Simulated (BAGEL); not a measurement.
# UHF/6-31G(d) (density fitting with qzvpp-jkfit, spherical functions) run of AlSiH4O (SMILES [AlH][O][SiH3])

Aim: the vertical electron affinity of AlSiH4O at UHF/6-31G* (density fitting with qzvpp-jkfit, spherical functions), from 2 runs. 

The calculation is run with BAGEL 1.2.2.

2 further runs of the same task are left out: 2 set aside as unsound or not needed.

## (1) Starting point

AlSiH4O has 7 atoms, charge 0, and is taken as a doublet. As SMILES, `[AlH][O][SiH3]`. Geometry: relaxed at PBE0-D4/def2-TZVP. This is one conformer, not always the lowest.

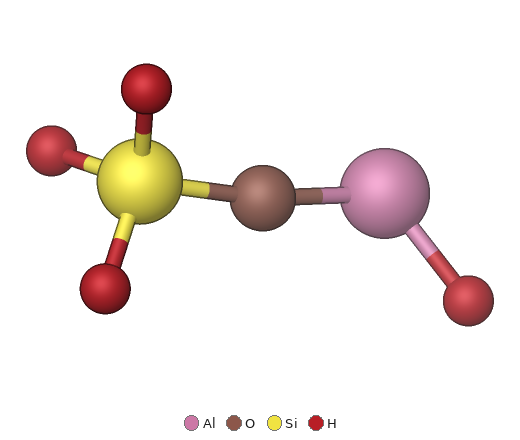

Viewed from a chosen angle; aluminium pink, oxygen brown, silicon yellow, hydrogen red.

## (2) The energy at UHF/6-31G(d) (density fitting with qzvpp-jkfit, spherical functions)

File input.json:

```json
{ "bagel" : [

{
  "title" : "molecule",
  "basis" : "6-31gs.json",
  "df_basis" : "qzvpp-jkfit",
  "angstrom" : "true",
  "geometry" : [
    { "atom" : "Al", "xyz" : [   -1.643700,   -1.503700,   -0.201100 ] },
    { "atom" : "O", "xyz" : [   -0.403000,   -0.368600,   -0.047300 ] },
    { "atom" : "Si", "xyz" : [    0.870900,    0.567400,    0.335800 ] },
    { "atom" : "H", "xyz" : [   -2.580100,   -1.352800,   -1.500200 ] },
    { "atom" : "H", "xyz" : [    1.204400,    1.463600,   -0.802700 ] },
    { "atom" : "H", "xyz" : [    0.554900,    1.401200,    1.526200 ] },
    { "atom" : "H", "xyz" : [    2.057800,   -0.275200,    0.643500 ] }
  ]
},
{ "title" : "uhf", "nopen" : 1 },
{ "title" : "print", "file" : "orbitals.molden", "orbitals" : "true" }

]}
```

The basis set 6-31G* is read from a file made from the Basis Set Exchange's data (not shown).

Run with:

```console
BAGEL_NUM_THREADS=1 BAGEL input.json > input.out
```

Output:

```text
* using 1 threads per process

  ===============================================================
  ===============================================================

  *** Geometry ***

  { "atom" : "Al", "xyz" : [     -3.106143,     -2.841581,     -0.380024 ] },
  { "atom" : "O", "xyz" : [     -0.761560,     -0.696553,     -0.089384 ] },
  { "atom" : "Si", "xyz" : [      1.645762,      1.072231,      0.634570 ] },
  { "atom" : "H", "xyz" : [     -4.875682,     -2.556422,     -2.834967 ] },
  { "atom" : "H", "xyz" : [      2.275986,      2.765803,     -1.516883 ] },
  { "atom" : "H", "xyz" : [      1.048609,      2.647884,      2.884100 ] },
  { "atom" : "H", "xyz" : [      3.888678,     -0.520053,      1.216039 ] },

  Number of auxiliary basis functions:      405

  Since a DF basis is specified, we compute 2- and 3-index integrals:
    o Being stored without compression. Storage requirement is 0.011 GB

  Number of basis functions:       58
  Number of electrons      :       39

    * METHOD: MOLECULE                             0.12

  *** Open-shell HF ***

  === Nuclear Repulsion ===
   131.6628242392

      * DIIS with orbital gradients will be used.

  === UHF iteration (6-31gs.json) ===
      0       -607.82177292          0.05633560           0.05
      1       -607.93189903          0.04743342           0.04
      2       -607.99501120          0.03328327           0.04
      3       -608.06120276          0.00158860           0.04
      4       -608.06214060          0.00051209           0.04
      5       -608.06231721          0.00020661           0.04
      6       -608.06236845          0.00005307           0.04
      7       -608.06237586          0.00002011           0.04
      8       -608.06237721          0.00000702           0.04
      9       -608.06237732          0.00000249           0.04
     10       -608.06237733          0.00000092           0.04
     11       -608.06237733          0.00000025           0.04
     12       -608.06237733          0.00000013           0.04
     13       -608.06237733          0.00000004           0.04
     14       -608.06237733          0.00000001           0.04
     15       -608.06237733          0.00000001           0.04
    * SCF iteration converged.

    * S^2 (UHF) is 0.7564

    * Permanent dipole moment:
           (    0.127676,     0.305038,    -0.201778) a.u.

    * METHOD: UHF                                  0.80

    * METHOD: PRINT                                0.01

  ===============================================================
```

Run time: 1.1 s. Hardware: 1 thread of Arm Neoverse V2, shared host.

## (3) The singlet anion at the same level

File calc.json:

```json
{ "bagel" : [

{
  "title" : "molecule",
  "basis" : "6-31gs.json",
  "df_basis" : "qzvpp-jkfit",
  "angstrom" : "true",
  "geometry" : [
    { "atom" : "Al", "xyz" : [      -1.643700,      -1.503700,      -0.201100 ] },
    { "atom" : "O", "xyz" : [      -0.403000,      -0.368600,      -0.047300 ] },
    { "atom" : "Si", "xyz" : [       0.870900,       0.567400,       0.335800 ] },
    { "atom" : "H", "xyz" : [      -2.580100,      -1.352800,      -1.500200 ] },
    { "atom" : "H", "xyz" : [       1.204400,       1.463600,      -0.802700 ] },
    { "atom" : "H", "xyz" : [       0.554900,       1.401200,       1.526200 ] },
    { "atom" : "H", "xyz" : [       2.057800,      -0.275200,       0.643500 ] }
  ]
},

{
  "title" : "hf",
  "charge" : -1
},

{
  "title" : "print",
  "file" : "orbitals.molden",
  "orbitals" : "true"
}

]}
```

The basis set 6-31G* is read from a file made from the Basis Set Exchange's data (not shown).

Run with:

```console
BAGEL_NUM_THREADS=1 BAGEL calc.json > calc.out
```

Output:

```text
* using 1 threads per process

  ===============================================================
  ===============================================================

  *** Geometry ***

  { "atom" : "Al", "xyz" : [     -3.106143,     -2.841581,     -0.380024 ] },
  { "atom" : "O", "xyz" : [     -0.761560,     -0.696553,     -0.089384 ] },
  { "atom" : "Si", "xyz" : [      1.645762,      1.072231,      0.634570 ] },
  { "atom" : "H", "xyz" : [     -4.875682,     -2.556422,     -2.834967 ] },
  { "atom" : "H", "xyz" : [      2.275986,      2.765803,     -1.516883 ] },
  { "atom" : "H", "xyz" : [      1.048609,      2.647884,      2.884100 ] },
  { "atom" : "H", "xyz" : [      3.888678,     -0.520053,      1.216039 ] },

  Number of auxiliary basis functions:      405

  Since a DF basis is specified, we compute 2- and 3-index integrals:
    o Being stored without compression. Storage requirement is 0.011 GB

  Number of basis functions:       58
  Number of electrons      :       39

    * METHOD: MOLECULE                             0.12

  *** RHF ***

  === Nuclear Repulsion ===
   131.6628242392

      * DIIS with orbital gradients will be used.

  === RHF iteration (6-31gs.json) ===
      0       -607.76750891          0.03003066           0.02
      1       -607.88277556          0.02635015           0.02
      2       -608.04139257          0.00185710           0.02
      3       -608.04457931          0.00046003           0.02
      4       -608.04490567          0.00017701           0.02
      5       -608.04496247          0.00005575           0.02
      6       -608.04496732          0.00001378           0.02
      7       -608.04496756          0.00000386           0.02
      8       -608.04496758          0.00000123           0.02
      9       -608.04496758          0.00000037           0.02
     10       -608.04496758          0.00000008           0.02
     11       -608.04496758          0.00000002           0.02
     12       -608.04496758          0.00000001           0.02
     13       -608.04496758          0.00000000           0.02
    * SCF iteration converged.

    * Permanent dipole moment:
           (   -2.319283,    -2.544920,     0.242999) a.u.

    * METHOD: HF                                   0.39

    * METHOD: PRINT                                0.01

  ===============================================================
```

Wall time 0.66 s (1 thread of Arm Neoverse V2, shared host).

## (4) What came out

At UHF/6-31G* (density fitting with qzvpp-jkfit, spherical functions):

| quantity | value |
| --- | --- |
| doublet AlSiH4O: total energy | -608.06238 Eh |
| doublet AlSiH4O: dipole moment | 0.98 D |
| doublet AlSiH4O: ⟨S²⟩ | 0.756 |
| singlet anion: total energy | -608.04497 Eh |
| singlet anion: HOMO energy | -0.23 eV |
| singlet anion: LUMO energy | 6.67 eV |
| singlet anion: HOMO–LUMO gap (to an unbound level, set by the basis) | 6.90 eV |
| vertical electron affinity (to the singlet anion) | -0.474 eV |

What this shows: The anion lies 0.47 eV (10.9 kcal/mol) above the neutral: the electron isn't bound at this level, and such a value depends on the basis. Without diffuse functions anions come out too high. Hartree–Fock misses the correlation that binds many anions.
